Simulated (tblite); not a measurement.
Geometry relaxation, with input and output: C₄H₁₀N₂OSi₂ (part 1 of 3)

System: C₄H₁₀N₂OSi₂.
Method: GFN2-xTB geometry optimisation, gas phase (tblite 0.8.0).

It belongs to a series of runs on one base structure; here: constitutional isomer.

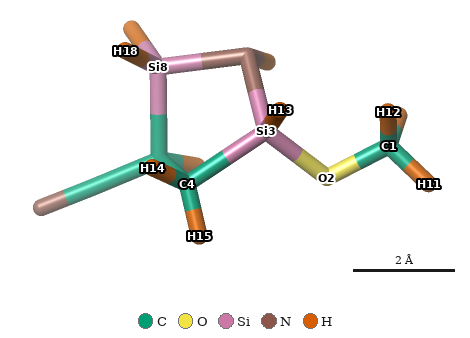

**Figure 1.** The input geometry (stick view, seen at a tilt; atoms are numbered from 1 in the order of the input).

### Input
```
{"job": {"kind": "relax", "xc": "GFN2-xTB", "basis": "xTB"}, "charge": 0, "multiplicity": 1}
C      3.046100     0.670700    -0.034100
O      1.893400     0.330000    -0.744200
Si     0.826100    -0.526100     0.262500
C     -0.603300    -1.060300    -0.865700
C     -1.544500     0.094700    -0.720700
C     -2.827400    -0.095600    -1.388600
N     -3.844100    -0.251500    -1.894800
Si    -1.684900     0.160900     1.151600
N      0.052000     0.514500     1.508100
H      2.915600     1.723300     0.355500
H      3.912300     0.668800    -0.711200
H      3.189900     0.001800     0.822700
H      1.421200    -1.634500     0.985200
H     -1.081100    -1.959100    -0.405800
H     -0.244500    -1.233600    -1.867700
H     -1.040600     1.040300    -0.986800
H     -2.581100     1.208300     1.615200
H     -1.998200    -1.154500     1.725800
H      0.183400     1.511100     1.185500
```

The first line tells a small driver script what to run in tblite; the rest is the geometry in Å.

Command:
```bash
OMP_NUM_THREADS=1 python <driver script> task.json out
```

### Log
```
step      E/eV     max force
  0    -735.83738    2.152
  1    -736.08996    1.456
  2    -736.10076    5.888
  3    -736.25758    1.420
  4    -736.30552    0.733
  5    -736.35636    0.444
  6    -736.41697    0.777
  7    -736.45637    0.739
  8    -736.50215    0.550
  9    -736.53749    0.608
 10    -736.57085    0.663
 11    -736.59783    0.443
 12    -736.62429    0.338
 13    -736.64687    0.364
 14    -736.66369    0.420
 15    -736.67761    0.309
 16    -736.68921    0.363
 17    -736.70281    0.391
 18    -736.72074    0.450
 19    -736.74525    0.344
 20    -736.75857    0.276
 21    -736.77261    0.430
 22    -736.78654    0.540
 23    -736.80295    0.471
 24    -736.83009    0.583
 25    -736.83993    0.270
 26    -736.85444    0.283
 27    -736.86849    0.359
 28    -736.87910    0.248
 29    -736.88832    0.280
 30    -736.89324    0.403
 31    -736.89793    0.220
 32    -736.90356    0.214
 33    -736.91531    0.232
 34    -736.92097    0.208
 35    -736.92642    0.176
 36    -736.92994    0.133
 37    -736.93342    0.199
 38    -736.93669    0.223
 39    -736.93932    0.155
 40    -736.94139    0.106
 41    -736.94309    0.143
 42    -736.94458    0.126
 43    -736.94672    0.119
 44    -736.94860    0.081
 45    -736.95026    0.112
 46    -736.95178    0.141
 47    -736.95333    0.114
 48    -736.95473    0.076
 49    -736.95599    0.067
 50    -736.95726    0.110
 51    -736.95858    0.133
 52    -736.95972    0.120
 53    -736.96052    0.088
 54    -736.96106    0.063
 55    -736.96156    0.051
 56    -736.96201    0.055
 57    -736.96234    0.047
 58    -736.96258    0.047
 59    -736.96281    0.044
 60    -736.96307    0.036
 61    -736.96332    0.030
 62    -736.96352    0.026
 63    -736.96369    0.037
 64    -736.96387    0.036
 65    -736.96407    0.031
 66    -736.96425    0.028
 67    -736.96438    0.020
 68    -736.96449    0.031
 69    -736.96461    0.039
 70    -736.96475    0.035
 71    -736.96488    0.024
 72    -736.96502    0.025
 73    -736.96516    0.035
 74    -736.96532    0.050
 75    -736.96549    0.050
 76    -736.96563    0.030
 77    -736.96573    0.021
 78    -736.96582    0.022
 79    -736.96589    0.023
 80    -736.96597    0.024
 81    -736.96603    0.017
 82    -736.96607    0.020
 83    -736.96613    0.020
 84    -736.96621    0.022
 85    -736.96632    0.031
 86    -736.96644    0.034
 87    -736.96656    0.030
 88    -736.96667    0.023
 89    -736.96678    0.026
 90    -736.96691    0.027
 91    -736.96706    0.024
 92    -736.96723    0.024
 93    -736.96741    0.026
 94    -736.96759    0.028
 95    -736.96777    0.033
 96    -736.96797    0.037
 97    -736.96823    0.039
 98    -736.96852    0.038
 99    -736.96878    0.048
100    -736.96903    0.083
101    -736.96931    0.055
102    -736.96968    0.036
103    -736.96992    0.034
104    -736.97016    0.036
105    -736.97030    0.036
106    -736.97046    0.029
107    -736.97070    0.044
108    -736.97083    0.054
109    -736.97104    0.034
110    -736.97118    0.037
111    -736.97149    0.049
112    -736.97166    0.028
113    -736.97176    0.020
114    -736.97180    0.020
115    -736.97184    0.017
116    -736.97190    0.021
117    -736.97196    0.018
118    -736.97201    0.012
119    -736.97203    0.010
```

### Trajectory as extended XYZ (Å, eV, eV/Å), 26 of the 120 frames kept, from step=0 to step=119
```
19
Properties=species:S:1:pos:R:3:forces:R:3 step=0 energy=-735.83738
C     3.0461    0.6707   -0.0341    0.2830   1.3120   0.2000
O     1.8934    0.3300   -0.7442   -0.9280  -1.2390   1.4650
Si    0.8261   -0.5261    0.2625    0.4690   0.8680  -0.4440
C    -0.6033   -1.0603   -0.8657    0.6980  -0.7100   0.6080
C    -1.5445    0.0947   -0.7207   -1.5430   0.3270  -0.5760
C    -2.8274   -0.0956   -1.3886    0.9710   0.3660   0.1590
N    -3.8441   -0.2515   -1.8948    0.1680  -0.0230   0.1310
Si   -1.6849    0.1609    1.1516    0.2360   0.3820   1.5280
N     0.0520    0.5145    1.5081   -0.6840   0.5370  -1.9690
H     2.9156    1.7233    0.3555    0.2700  -0.8970  -0.2190
H     3.9123    0.6688   -0.7112   -0.2590  -0.1470   0.2150
H     3.1899    0.0018    0.8227    0.3100   0.2890  -0.3310
H     1.4212   -1.6345    0.9852    0.1520  -0.0500   0.0820
H    -1.0811   -1.9591   -0.4058    0.4990   0.4090  -0.8280
H    -0.2445   -1.2336   -1.8677   -0.3340  -0.2880  -0.3770
H    -1.0406    1.0403   -0.9868   -0.5160  -0.2780  -0.5340
H    -2.5811    1.2083    1.6152    0.0670   0.1190   0.0890
H    -1.9982   -1.1545    1.7258    0.0740   0.2180  -0.0840
H     0.1834    1.5111    1.1855    0.0680  -1.1950   0.8850
19
Properties=species:S:1:pos:R:3:forces:R:3 step=5 energy=-736.35636
C     3.0545    0.6959   -0.0273    0.1760   0.2460   0.1750
O     1.8894    0.2834   -0.6660   -0.1890  -0.2610   0.1130
Si    0.8278   -0.5327    0.2607    0.1610   0.0630  -0.2440
C    -0.5806   -1.0567   -0.8644   -0.0810  -0.1590  -0.0630
C    -1.5759    0.0904   -0.7050   -0.3170  -0.0140  -0.2330
C    -2.8060   -0.0833   -1.4003   -0.0140  -0.1500   0.0970
N    -3.8305   -0.2517   -1.8879    0.0650   0.0360  -0.0470
Si   -1.6987    0.1842    1.2079   -0.1690   0.1170  -0.1390
N     0.0069    0.5065    1.3985   -0.1250   0.1310   0.0450
H     2.9295    1.7131    0.3545    0.0900  -0.0240  -0.0430
H     3.8954    0.6609   -0.7128    0.0140   0.0150  -0.1730
H     3.2360    0.0318    0.8088    0.3920   0.0430   0.2040
H     1.4300   -1.6266    0.9934    0.1160  -0.1480   0.2190
H    -1.0445   -1.9578   -0.4624    0.1280  -0.1060  -0.1960
H    -0.2794   -1.2533   -1.8862   -0.1460   0.0620  -0.2290
H    -1.0947    1.0193   -1.0372   -0.2290  -0.0270  -0.1590
H    -2.5832    1.2390    1.6378   -0.0380   0.2690   0.2040
H    -1.9907   -1.1420    1.7290    0.0020   0.0110   0.1140
H     0.2050    1.4890    1.2513    0.1660  -0.1020   0.3570
19
Properties=species:S:1:pos:R:3:forces:R:3 step=10 energy=-736.57085
C     3.1148    0.7113    0.0022    0.0150  -0.1590  -0.1430
O     1.9398    0.2249   -0.5878    0.1980   0.0390   0.1210
Si    0.8193   -0.5671    0.2648   -0.0610  -0.1240   0.1540
C    -0.5909   -1.0727   -0.9149    0.0330   0.1700   0.0080
C    -1.6277    0.0558   -0.7331    0.0600  -0.1700   0.2270
C    -2.8503   -0.1501   -1.4003   -0.5430  -0.1010  -0.3660
N    -3.8611   -0.2519   -1.9341    0.0160  -0.1070   0.0520
Si   -1.7664    0.2445    1.1874    0.0860  -0.0210  -0.0360
N    -0.0540    0.5065    1.3392    0.1470  -0.2240   0.0500
H     2.9668    1.7356    0.3459    0.0350   0.0220  -0.0290
H     3.8821    0.6754   -0.7688    0.1520   0.1130   0.0640
H     3.4160    0.0945    0.8557   -0.0160   0.0930  -0.1560
H     1.4533   -1.6450    1.0636   -0.2850   0.2380  -0.1500
H    -0.9947   -2.0216   -0.5599   -0.1120   0.0810  -0.0110
H    -0.3559   -1.2226   -1.9727    0.1430   0.1710   0.1870
H    -1.2160    0.9960   -1.1284    0.0150  -0.1180   0.0390
H    -2.5808    1.3448    1.7218    0.2100  -0.1920  -0.1560
H    -1.9910   -1.0955    1.7681   -0.1270   0.3300  -0.0700
H     0.2869    1.4463    1.4440    0.0350  -0.0390   0.2140
19
Properties=species:S:1:pos:R:3:forces:R:3 step=14 energy=-736.66369
C     3.1576    0.7119   -0.0047    0.0300   0.1460   0.0200
O     1.9820    0.1939   -0.5440   -0.0650  -0.0600  -0.1720
Si    0.8134   -0.5709    0.2743    0.0010   0.1050  -0.2240
C    -0.5983   -1.0658   -0.9235   -0.1040   0.0540   0.0620
C    -1.6784    0.0181   -0.7462   -0.1450   0.1000  -0.0670
C    -2.9181   -0.2022   -1.4301    0.3660   0.0880   0.1860
N    -3.9241   -0.2865   -1.9730   -0.0080  -0.1440   0.0330
Si   -1.7591    0.2716    1.1580    0.0120  -0.0210   0.0260
N    -0.0500    0.4836    1.3535    0.0150   0.1840  -0.0080
H     2.9939    1.7389    0.3279   -0.0020   0.0600  -0.0030
H     3.9167    0.7096   -0.7852    0.0680  -0.0320  -0.0060
H     3.4986    0.1329    0.8534    0.0320  -0.0930  -0.0440
H     1.4056   -1.6275    1.0790   -0.0560  -0.2160   0.0940
H    -1.0014   -2.0309   -0.6013    0.0780   0.1090  -0.0720
H    -0.3463   -1.1591   -1.9809    0.1740  -0.0040   0.1110
H    -1.2661    0.9570   -1.1488   -0.1440  -0.0710  -0.0620
H    -2.5335    1.3573    1.7238   -0.0100   0.1820  -0.0840
H    -2.0304   -1.0126    1.7787   -0.1970  -0.1880   0.0940
H     0.3280    1.3900    1.5818   -0.0440  -0.1980   0.1150
19
Properties=species:S:1:pos:R:3:forces:R:3 step=19 energy=-736.74525
C     3.2053    0.7337   -0.0174   -0.0670  -0.1760  -0.1070
O     2.0393    0.1570   -0.5507   -0.0130   0.0340   0.1590
Si    0.8231   -0.5565    0.2561    0.0520  -0.2320   0.1600
C    -0.6092   -1.0336   -0.9261    0.2680   0.0450  -0.0260
C    -1.7250    0.0133   -0.7443    0.2660   0.0170   0.1130
C    -2.9475   -0.2506   -1.4222   -0.2310  -0.1740   0.0030
N    -3.9440   -0.3799   -1.9780    0.1850  -0.0890   0.1500
Si   -1.7745    0.2870    1.1720   -0.1430  -0.0230  -0.0990
N    -0.0628    0.4960    1.3138    0.0660   0.2140  -0.0080
H     3.0179    1.7613    0.3074   -0.0390  -0.1080  -0.0080
H     3.9607    0.7355   -0.8024   -0.0020   0.0630  -0.0790
H     3.5933    0.1527    0.8229   -0.1330   0.0330   0.0130
H     1.3186   -1.6720    1.1053   -0.0730   0.2030  -0.2680
H    -0.9821   -2.0249   -0.6675    0.0210   0.0530   0.0660
H    -0.2801   -1.0907   -1.9637   -0.0880   0.0580  -0.0510
H    -1.3712    0.9383   -1.2132    0.0760   0.1840   0.1410
H    -2.4862    1.4530    1.6880    0.0500  -0.0320  -0.1070
H    -2.1511   -0.9834    1.8188   -0.0470   0.1900  -0.0760
H     0.3656    1.2729    1.7938   -0.1470  -0.2580   0.0210
19
Properties=species:S:1:pos:R:3:forces:R:3 step=24 energy=-736.83009
C     3.2213    0.7199   -0.0514   -0.0410  -0.0050   0.1030
O     2.0488    0.1333   -0.5460    0.1830   0.0690  -0.1420
Si    0.8296   -0.5496    0.2632   -0.0170   0.1700   0.0670
C    -0.5649   -0.9891   -0.9311   -0.0920   0.0080  -0.1890
C    -1.7003    0.0248   -0.7374   -0.0260   0.0740  -0.0350
C    -2.9283   -0.3186   -1.3686    0.0390   0.0020  -0.1770
N    -3.9150   -0.5099   -1.9202   -0.0490  -0.1460   0.1120
Si   -1.7954    0.2973    1.1500    0.0540   0.1420   0.1990
N    -0.0818    0.5342    1.2643    0.2060   0.2940   0.4600
H     3.0140    1.7371    0.2863   -0.0240   0.0420  -0.0040
H     3.9837    0.7634   -0.8384   -0.2500  -0.1410   0.0680
H     3.5999    0.1513    0.8007    0.0810  -0.0170  -0.0700
H     1.2470   -1.6957    1.0580    0.1840  -0.1450   0.1200
H    -0.9464   -1.9764   -0.6842    0.0370  -0.1210  -0.0020
H    -0.2345   -1.0244   -1.9645   -0.0580   0.0160  -0.1750
H    -1.4132    0.9829   -1.1884    0.0890   0.0020   0.0330
H    -2.4414    1.5218    1.6019   -0.0650   0.0160  -0.0270
H    -2.2806   -0.9184    1.8259    0.0250   0.1450  -0.0630
H     0.3476    1.1254    1.9724   -0.2760  -0.4060  -0.2790
19
Properties=species:S:1:pos:R:3:forces:R:3 step=29 energy=-736.88832
C     3.2260    0.7149   -0.0514   -0.0100   0.0270  -0.0300
O     2.0678    0.1114   -0.5446   -0.1290   0.0200   0.0640
Si    0.8301   -0.5341    0.2705   -0.0150  -0.0950  -0.0210
C    -0.5459   -0.9579   -0.9661   -0.0120   0.0000   0.0720
C    -1.6971    0.0365   -0.7394    0.0110   0.0150  -0.1260
C    -2.9101   -0.3639   -1.3728   -0.2180   0.0410   0.0530
N    -3.9137   -0.6420   -1.8571    0.2580  -0.0340   0.1040
Si   -1.7974    0.3469    1.1479    0.0010   0.0210  -0.0770
N    -0.0815    0.5542    1.2828    0.0920  -0.1080   0.1920
H     3.0099    1.7337    0.2766    0.0000  -0.0080   0.0530
H     3.9499    0.7512   -0.8628    0.0840  -0.0050  -0.0520
H     3.6448    0.1508    0.7834   -0.0160  -0.0100   0.0070
H     1.2496   -1.7150    1.0477    0.0420   0.1430  -0.0130
H    -0.9007   -1.9604   -0.7177   -0.0040   0.0330  -0.1170
H    -0.2387   -0.9722   -2.0140   -0.0190   0.0280   0.1190
H    -1.4252    1.0070   -1.1698    0.0380  -0.0190  -0.1130
H    -2.4343    1.5896    1.5516   -0.0610   0.0960  -0.0040
H    -2.3576   -0.8253    1.8210    0.0080  -0.0160   0.0540
H     0.3143    0.9839    2.1068   -0.0480  -0.1270  -0.1640
19
Properties=species:S:1:pos:R:3:forces:R:3 step=33 energy=-736.91531
C     3.2285    0.7146   -0.0622   -0.0070  -0.0180   0.0080
O     2.0588    0.1159   -0.5391    0.0030   0.0750  -0.0120
Si    0.8265   -0.5387    0.2718    0.0500  -0.0160   0.0230
C    -0.5424   -0.9373   -0.9708    0.0050  -0.0230  -0.0250
C    -1.6906    0.0564   -0.7527   -0.0450   0.0890   0.2100
C    -2.9123   -0.3728   -1.3423    0.0640  -0.0730  -0.0470
N    -3.8908   -0.7392   -1.8138   -0.0410  -0.0020   0.0340
Si   -1.8025    0.3794    1.1358   -0.0850   0.0230   0.0680
N    -0.0820    0.5218    1.3118   -0.1260  -0.0670   0.1020
H     3.0093    1.7285    0.2821    0.0720  -0.0200  -0.0240
H     3.9494    0.7458   -0.8821   -0.0550   0.0480   0.0390
H     3.6578    0.1472    0.7672   -0.0450  -0.0130  -0.0230
H     1.2600   -1.7041    1.0448    0.0790  -0.0390   0.0490
H    -0.8853   -1.9491   -0.7626   -0.1260  -0.0260   0.0080
H    -0.2297   -0.9319   -2.0110    0.0910   0.0490  -0.0950
H    -1.4227    1.0196   -1.1976    0.0030  -0.0050  -0.1210
H    -2.4382    1.6460    1.5120    0.0710  -0.0930  -0.0590
H    -2.4028   -0.7750    1.8302    0.0710   0.1420  -0.0660
H     0.2991    0.8819    2.1711    0.0210  -0.0280  -0.0690
19
Properties=species:S:1:pos:R:3:forces:R:3 step=38 energy=-736.93669
C     3.2245    0.7125   -0.0714   -0.0100   0.0220   0.0160
O     2.0383    0.1405   -0.5396   -0.0300   0.0420   0.0360
Si    0.8266   -0.5488    0.2798   -0.0100  -0.0120   0.0170
C    -0.5384   -0.9148   -0.9794    0.0450  -0.0070   0.0030
C    -1.6866    0.0851   -0.7477    0.0650  -0.0920  -0.1930
C    -2.8970   -0.4036   -1.3192    0.1760   0.0600   0.1140
N    -3.8642   -0.8398   -1.7487   -0.1930  -0.0510  -0.0790
Si   -1.8139    0.4179    1.1315    0.0740   0.0210  -0.0730
N    -0.0997    0.4636    1.3564    0.0630  -0.0640  -0.0650
H     3.0296    1.7256    0.2844    0.0260   0.0300   0.0290
H     3.9375    0.7529   -0.8962   -0.0390  -0.0170  -0.0160
H     3.6547    0.1300    0.7457   -0.0280  -0.0300  -0.0110
H     1.2945   -1.7029    1.0506    0.0630  -0.0420  -0.0050
H    -0.9046   -1.9276   -0.8076   -0.0110   0.0310  -0.0140
H    -0.1978   -0.8731   -2.0151   -0.0300  -0.0020   0.0510
H    -1.4243    1.0246   -1.2462   -0.0860   0.0160   0.0390
H    -2.4279    1.6972    1.4531    0.0020   0.1170   0.0200
H    -2.4465   -0.6950    1.8297   -0.0980  -0.0900   0.0590
H     0.2855    0.7648    2.2323    0.0210   0.0660   0.0710
19
Properties=species:S:1:pos:R:3:forces:R:3 step=43 energy=-736.94672
C     3.2200    0.7176   -0.0688   -0.0140   0.0070   0.0020
O     2.0206    0.1671   -0.5246   -0.0440   0.0300  -0.0210
Si    0.8312   -0.5641    0.2895    0.0040  -0.0250  -0.0030
C    -0.5273   -0.9122   -0.9838   -0.0320   0.0240   0.0010
C    -1.6784    0.0824   -0.7640   -0.0460   0.0360   0.1040
C    -2.8914   -0.4239   -1.3106   -0.0110   0.0070   0.0010
N    -3.8654   -0.8631   -1.7251   -0.0460  -0.0070  -0.0080
Si   -1.8106    0.4331    1.1192   -0.0350  -0.0360   0.0460
N    -0.0987    0.4330    1.3734   -0.0420  -0.0180  -0.0290
H     3.0500    1.7321    0.2957    0.0050   0.0200   0.0410
H     3.9187    0.7521   -0.9051    0.0060  -0.0170  -0.0170
H     3.6463    0.1176    0.7359    0.0260  -0.0130   0.0170
H     1.3327   -1.7140    1.0515    0.0080   0.0040  -0.0550
H    -0.9162   -1.9184   -0.8287    0.0710  -0.0310   0.0040
H    -0.1868   -0.8573   -2.0162    0.0620  -0.0420  -0.0160
H    -1.4507    1.0287   -1.2652    0.0130  -0.0150  -0.0030
H    -2.4105    1.7310    1.4359    0.0820  -0.0410  -0.0340
H    -2.4742   -0.6688    1.8316   -0.0100   0.0760  -0.0590
H     0.2809    0.7363    2.2520    0.0020   0.0390   0.0290
19
Properties=species:S:1:pos:R:3:forces:R:3 step=48 energy=-736.95473
C     3.2128    0.7238   -0.0685    0.0080  -0.0150   0.0110
O     1.9927    0.2095   -0.5156    0.0390   0.0100   0.0200
Si    0.8333   -0.5729    0.2952   -0.0080   0.0640  -0.0080
C    -0.5215   -0.9018   -0.9865    0.0230  -0.0410   0.0000
C    -1.6843    0.0825   -0.7645    0.0370  -0.0590  -0.0180
C    -2.8979   -0.4447   -1.2954   -0.0150   0.0170  -0.0200
N    -3.8726   -0.8963   -1.6967    0.0410   0.0250   0.0300
Si   -1.8072    0.4398    1.1151   -0.0120   0.0230  -0.0160
N    -0.1024    0.3985    1.3967   -0.0220  -0.0260   0.0350
H     3.0718    1.7364    0.3187    0.0240  -0.0310  -0.0200
H     3.9009    0.7475   -0.9161   -0.0280   0.0320   0.0340
H     3.6384    0.1013    0.7216   -0.0060   0.0050  -0.0170
H     1.3668   -1.7284    1.0250   -0.0090   0.0190  -0.0470
H    -0.8989   -1.9144   -0.8469    0.0140  -0.0320   0.0140
H    -0.1513   -0.8474   -2.0104   -0.0560   0.0370  -0.0020
H    -1.4728    1.0288   -1.2741    0.0080  -0.0520   0.0010
H    -2.3573    1.7608    1.3966    0.0080   0.0730   0.0180
H    -2.5284   -0.6196    1.8186   -0.0440  -0.0400   0.0290
H     0.2681    0.7057    2.2798   -0.0010  -0.0100  -0.0440
19
Properties=species:S:1:pos:R:3:forces:R:3 step=52 energy=-736.95972
C     3.2112    0.7246   -0.0647    0.0230   0.0370  -0.0040
O     1.9796    0.2389   -0.5043    0.0000  -0.0010  -0.0010
Si    0.8310   -0.5662    0.2970    0.0180  -0.0240  -0.0100
C    -0.5136   -0.9035   -0.9909   -0.0110   0.0010   0.0170
C    -1.6826    0.0711   -0.7661   -0.0070   0.0280   0.0530
C    -2.8999   -0.4571   -1.2842    0.1090  -0.0210   0.0240
N    -3.8732   -0.9224   -1.6694   -0.1130  -0.0170  -0.0380
Si   -1.8151    0.4543    1.1109   -0.0200  -0.0040   0.0200
N    -0.1163    0.3665    1.4192   -0.0330  -0.0360  -0.0620
H     3.0932    1.7339    0.3318    0.0020   0.0470   0.0350
H     3.8833    0.7529   -0.9214    0.0610   0.0070  -0.0260
H     3.6406    0.0904    0.7123   -0.0120  -0.0370  -0.0050
H     1.3904   -1.7292    0.9928   -0.0190   0.0110  -0.0080
H    -0.8766   -1.9227   -0.8604   -0.0050  -0.0060  -0.0020
H    -0.1448   -0.8280   -2.0133   -0.0300  -0.0070  -0.0080
H    -1.4809    1.0143   -1.2834    0.0330  -0.0150  -0.0120
H    -2.3179    1.8032    1.3728    0.0080  -0.0170   0.0000
H    -2.5767   -0.5829    1.8145    0.0010   0.0400  -0.0020
H     0.2585    0.6710    2.2993   -0.0050   0.0120   0.0280
```

Cost: the GFN2-xTB geometry optimisation behind this (19 atoms in its input) took 0.92 s of wall time on one thread of Arm Neoverse V2, with a peak memory of 0.18 GiB. The host was shared with other jobs, which can slow a run.
